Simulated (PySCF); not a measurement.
Run report: CH3Al2NO4, geometry relaxation

The run: geometry relaxation of CH3Al2NO4, SMILES N#[C][Al]([OH])[O][Al]([OH])[OH]. Method and program: PBE0-D3(BJ)/def2-SVP geometry optimisation, gas phase (PySCF 2.14.0).

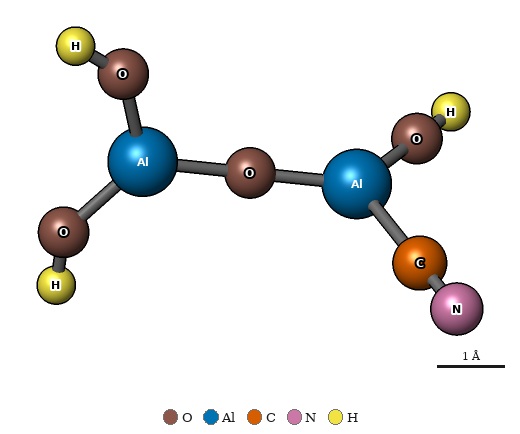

Figure 1. The input geometry (ball-and-stick view, seen at a tilt). Sticks mark near contacts.

Input:
```
{"job": {"xc": "PBE0", "basis": "def2-SVP", "d3": "d3bj", "grid": 2, "kind": "geom", "shake": 0.01}, "charge": 0, "multiplicity": 1}
O     -0.766437     1.751186    -2.082190
Al    -0.638293     0.196885    -1.621627
O     -1.210903    -1.060627    -2.542744
O      0.181207    -0.035754    -0.145261
Al     0.834690    -0.148728     1.361470
O      2.409418    -0.155352     1.800140
C     -0.468902    -0.301511     2.827876
N     -1.213711    -0.396373     3.682875
H     -1.156445     2.283290    -2.781440
H     -1.260254    -2.005133    -2.527054
H      3.322318    -0.156383     2.038255
```

The first line tells a small driver script what to run in PySCF; the rest is the geometry in Å.

Machine: 1 CPU thread, shared host.

Command:
```bash
OMP_NUM_THREADS=1 python <driver script> task.json out
```

Log:
```
step   0  E = -879.58473130  max force = 0.052286
step   1  E = -879.59145923  max force = 0.005260
step   2  E = -879.59161725  max force = 0.001375
step   3  E = -879.59166551  max force = 0.001427
step   4  E = -879.59173802  max force = 0.002810
step   5  E = -879.59178637  max force = 0.002712
step   6  E = -879.59187461  max force = 0.002520
step   7  E = -879.59212230  max force = 0.005902
step   8  E = -879.59133422  max force = 0.018778
step   9  E = -879.59264405  max force = 0.011409
step  10  E = -879.59249917  max force = 0.017167
step  11  E = -879.59367221  max force = 0.011362
step  12  E = -879.59410208  max force = 0.003398
step  13  E = -879.59429489  max force = 0.001178
step  14  E = -879.59433872  max force = 0.001452
step  15  E = -879.59438542  max force = 0.001612
step  16  E = -879.59443579  max force = 0.002274
step  17  E = -879.59448930  max force = 0.001866
step  18  E = -879.59451989  max force = 0.001050
step  19  E = -879.59453431  max force = 0.000371
optimisation converged
```

Trajectory as extended XYZ (Å, eV, eV/Å), 9 of the 20 frames kept, from step=0 to step=19:
```
11
Properties=species:S:1:pos:R:3:forces:R:3 step=0 energy=-23934.71966
O    -0.7664    1.7512   -2.0822   -0.3851   2.1204  -0.9071
Al   -0.6383    0.1969   -1.6216    0.5952  -1.2263   1.1184
O    -1.2109   -1.0606   -2.5427   -0.2741  -0.0072  -0.5030
O     0.1812   -0.0357   -0.1453   -0.3419  -0.0839  -0.9561
Al    0.8347   -0.1487    1.3615   -0.6747  -0.0331   1.0998
O     2.4094   -0.1553    1.8001    0.3561  -0.0196   0.0348
C    -0.4689   -0.3015    2.8279    2.4404   0.2767  -2.6886
N    -1.2137   -0.3964    3.6829   -2.0876  -0.2606   2.3547
H    -1.1564    2.2833   -2.7814    0.1763  -0.3800   0.3177
H    -1.2603   -2.0051   -2.5271    0.0228  -0.3918   0.1116
H     3.3223   -0.1564    2.0383    0.1726   0.0053   0.0179
11
Properties=species:S:1:pos:R:3:forces:R:3 step=2 energy=-23934.90704
O    -0.7103    1.8711   -2.1036   -0.0033   0.0163  -0.0019
Al   -0.5777    0.2569   -1.6092   -0.0011  -0.0182  -0.0164
O    -1.1726   -0.9505   -2.6325   -0.0220   0.0271  -0.0707
O     0.1552   -0.0705   -0.1211    0.0122  -0.0143   0.0690
Al    0.7692   -0.1798    1.4352    0.0200   0.0154  -0.0598
O     2.3687   -0.1768    1.8376   -0.0361  -0.0168   0.0299
C    -0.5028   -0.3708    2.8729   -0.0124   0.0116   0.0236
N    -1.2710   -0.4760    3.7372    0.0005  -0.0133  -0.0125
H    -1.1389    2.1205   -2.9241    0.0158  -0.0034   0.0152
H    -1.1825   -1.8984   -2.5088    0.0189  -0.0120   0.0501
H     3.2960   -0.1538    2.0262    0.0075   0.0076  -0.0266
11
Properties=species:S:1:pos:R:3:forces:R:3 step=5 energy=-23934.91164
O    -0.6267    1.8958   -2.0869   -0.0125  -0.0171  -0.0429
Al   -0.5622    0.2688   -1.6201    0.0612   0.0936   0.0797
O    -1.1481   -0.9211   -2.6741   -0.0021  -0.0526   0.0246
O     0.1128   -0.0892   -0.1084   -0.0796  -0.0159  -0.1394
Al    0.7239   -0.1984    1.4447   -0.0221   0.0012   0.0603
O     2.3203   -0.1849    1.8540    0.0303  -0.0175   0.0943
C    -0.5511   -0.4209    2.8779    0.0436  -0.0024  -0.0433
N    -1.3262   -0.5666    3.7294   -0.0250   0.0009   0.0227
H    -0.9977    2.1782   -2.9249    0.0102  -0.0059   0.0300
H    -1.1687   -1.8559   -2.4640   -0.0131   0.0062  -0.0398
H     3.2569   -0.1341    1.9821    0.0091   0.0095  -0.0460
11
Properties=species:S:1:pos:R:3:forces:R:3 step=7 energy=-23934.92078
O    -0.4289    1.9461   -2.0512    0.0482  -0.0066   0.0783
Al   -0.4968    0.3110   -1.6225   -0.1026  -0.0262  -0.2253
O    -1.0798   -0.8274   -2.7525    0.0865   0.0338   0.3035
O     0.0292   -0.1359   -0.0816    0.0592  -0.0413   0.1349
Al    0.6265   -0.2584    1.4836   -0.0445   0.0383  -0.1858
O     2.2170   -0.2201    1.9352   -0.0010  -0.0315   0.2013
C    -0.6589   -0.5379    2.8887   -0.0601  -0.0670   0.0640
N    -1.4545   -0.7467    3.7086    0.0453   0.0439  -0.0312
H    -0.7006    2.2767   -2.9065   -0.0387   0.0339  -0.0891
H    -1.1750   -1.7406   -2.4686   -0.0284   0.0066  -0.1412
H     3.1550   -0.0951    1.8764    0.0361   0.0162  -0.1094
11
Properties=species:S:1:pos:R:3:forces:R:3 step=10 energy=-23934.93104
O    -0.0017    2.0177   -1.9118    0.1205  -0.0246   0.3149
Al   -0.3364    0.3958   -1.5875   -0.3775  -0.3199  -0.8828
O    -0.8968   -0.6215   -2.8598    0.1625   0.2355   0.5732
O    -0.1247   -0.2255   -0.0409    0.3786  -0.0410   0.8098
Al    0.4326   -0.3765    1.5550   -0.3816   0.0117  -0.4839
O     2.0220   -0.2818    2.0949    0.0516   0.0524  -0.0072
C    -0.8612   -0.7703    2.9113   -0.3047  -0.1766   0.2132
N    -1.6825   -1.0741    3.6759    0.1671   0.1096  -0.1010
H    -0.1015    2.4279   -2.7660   -0.0457   0.1143  -0.2570
H    -1.1683   -1.5076   -2.6006    0.0024   0.0275  -0.1621
H     2.7516   -0.0124    1.5392    0.2267   0.0111  -0.0171
11
Properties=species:S:1:pos:R:3:forces:R:3 step=12 energy=-23934.97465
O    -0.0876    1.9941   -1.9494    0.0434   0.0473   0.0663
Al   -0.3807    0.3674   -1.5961   -0.1033  -0.1733  -0.1728
O    -0.9583   -0.6556   -2.8242    0.0293   0.0812   0.1061
O    -0.0618   -0.2070   -0.0369    0.1086   0.0544   0.1747
Al    0.4782   -0.3577    1.5505    0.0755   0.0354  -0.1558
O     2.0743   -0.2730    2.0801   -0.0824   0.0103   0.0514
C    -0.8259   -0.7181    2.9185   -0.0353  -0.0511   0.0269
N    -1.6391   -0.9618    3.7106    0.0247   0.0327  -0.0054
H    -0.2592    2.3904   -2.8040   -0.0104   0.0031  -0.0285
H    -1.1959   -1.5722   -2.6786   -0.0040  -0.0174  -0.0254
H     2.8892   -0.0349    1.6392   -0.0460  -0.0225  -0.0376
11
Properties=species:S:1:pos:R:3:forces:R:3 step=14 energy=-23934.98109
O    -0.0690    1.9804   -1.9404   -0.0073   0.0104  -0.0134
Al   -0.3756    0.3508   -1.6003    0.0111  -0.0061   0.0720
O    -0.9749   -0.6551   -2.8185   -0.0277  -0.0164  -0.0576
O    -0.0280   -0.2035   -0.0367    0.0292   0.0392  -0.0747
Al    0.4880   -0.3530    1.5517   -0.0149  -0.0229   0.0427
O     2.0728   -0.2729    2.1126   -0.0035   0.0231   0.0309
C    -0.8313   -0.7111    2.9102    0.0157   0.0021  -0.0191
N    -1.6462   -0.9278    3.7077   -0.0091   0.0034   0.0131
H    -0.2658    2.3851   -2.7867    0.0076  -0.0098   0.0102
H    -1.2140   -1.5783   -2.7386    0.0007  -0.0076   0.0173
H     2.8773   -0.0428    1.6486   -0.0018  -0.0154  -0.0214
11
Properties=species:S:1:pos:R:3:forces:R:3 step=17 energy=-23934.98519
O    -0.1050    1.9598   -2.0157   -0.0087  -0.0425   0.0009
Al   -0.3677    0.3366   -1.6064   -0.0230   0.0751  -0.0602
O    -1.0404   -0.7098   -2.7551    0.0253   0.0007   0.0320
O     0.0881   -0.1466   -0.0510    0.0255  -0.0578   0.0553
Al    0.5399   -0.3154    1.5563   -0.0959  -0.0139  -0.0449
O     2.1048   -0.2569    2.1708    0.0662   0.0061   0.0138
C    -0.8282   -0.6576    2.8688   -0.0193   0.0241   0.0292
N    -1.6658   -0.8464    3.6503    0.0093  -0.0102  -0.0219
H    -0.3540    2.3261   -2.8654   -0.0026   0.0084  -0.0160
H    -1.2516   -1.6354   -2.6312   -0.0017   0.0070   0.0080
H     2.9130   -0.0827    1.6883    0.0250   0.0030   0.0037
11
Properties=species:S:1:pos:R:3:forces:R:3 step=19 energy=-23934.98641
O    -0.1311    1.9577   -2.0516   -0.0005  -0.0039   0.0030
Al   -0.3687    0.3412   -1.6083   -0.0092   0.0032  -0.0139
O    -1.0479   -0.7349   -2.7254    0.0154   0.0009   0.0150
O     0.1154   -0.1305   -0.0559    0.0060  -0.0128   0.0182
Al    0.5544   -0.3034    1.5542    0.0159   0.0059  -0.0191
O     2.1191   -0.2552    2.1770   -0.0134  -0.0060  -0.0006
C    -0.8281   -0.6326    2.8553    0.0012   0.0134   0.0150
N    -1.6763   -0.8227    3.6247   -0.0016  -0.0062  -0.0081
H    -0.3939    2.3057   -2.9049   -0.0024   0.0029  -0.0041
H    -1.2486   -1.6572   -2.5635   -0.0043   0.0004  -0.0043
H     2.9387   -0.0963    1.7081   -0.0070   0.0021  -0.0011
```

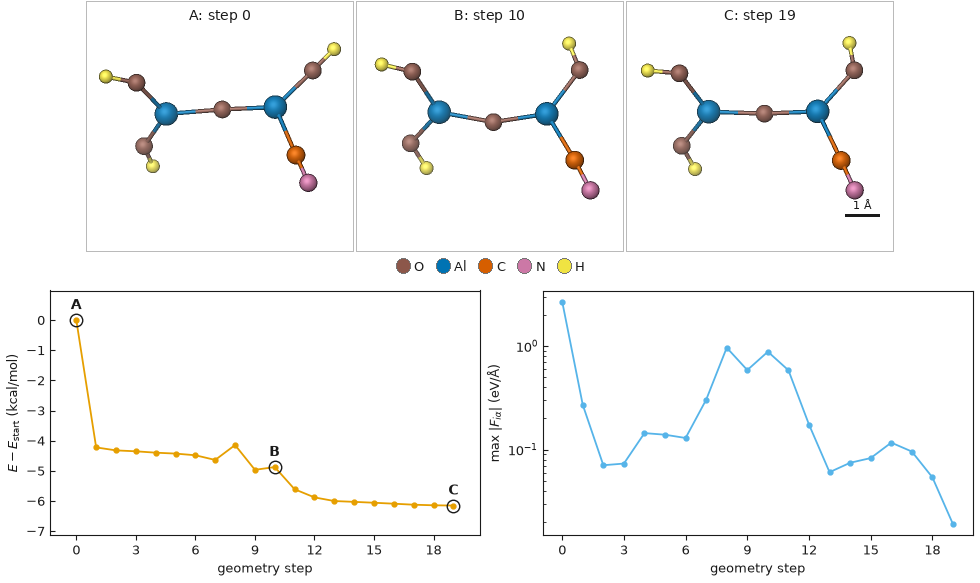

Figure 2. Frames of the relaxation (ball-and-stick view, seen at a tilt) above the curves, on which the letters mark them (steps are counted from 0).

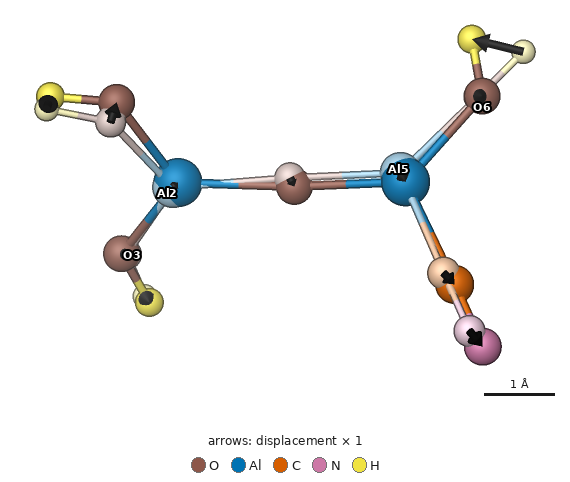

Figure 3. Start (faint) and end (solid) with the displacements as black arrows, at true length (ball-and-stick view, seen at a tilt). The two geometries are laid on each other by the best rigid fit. The atom that moves furthest after the best rigid fit is H11 (0.76 Å). Largest moves by element: H 0.76 Å, N 0.32 Å, O 0.31 Å, C 0.24 Å, Al 0.18 Å. Among the contacts that change: O1–Al2 1.626 → 1.693 Å, Al5–O6 1.635 → 1.685 Å, Al5–C7 1.968 → 1.927 Å, Al2–O3 1.661 → 1.693 Å. Among the angles that change: Al5–O6–H11 179.0° → 128.2°, Al2–O1–H9 140.1° → 122.8°, Al2–O3–H10 139.9° → 125.8°. Over 19 geometry steps the energy falls by 6.15 kcal/mol. The largest force component goes from 2.7 to 0.019 eV/Å. (Atoms are counted from 1 in the order of the input.)

Results in brief:

| quantity | value |
| --- | --- |
| outcome | converged |
| total energy | −879.594534 hartree |
| dipole moment | 4.68 D |
| point group | C1 |
| wall time | 3.8 min |
| peak memory | 0.68 GiB |

Hardware used: one thread of Arm Neoverse V1. The machine was shared with other jobs.
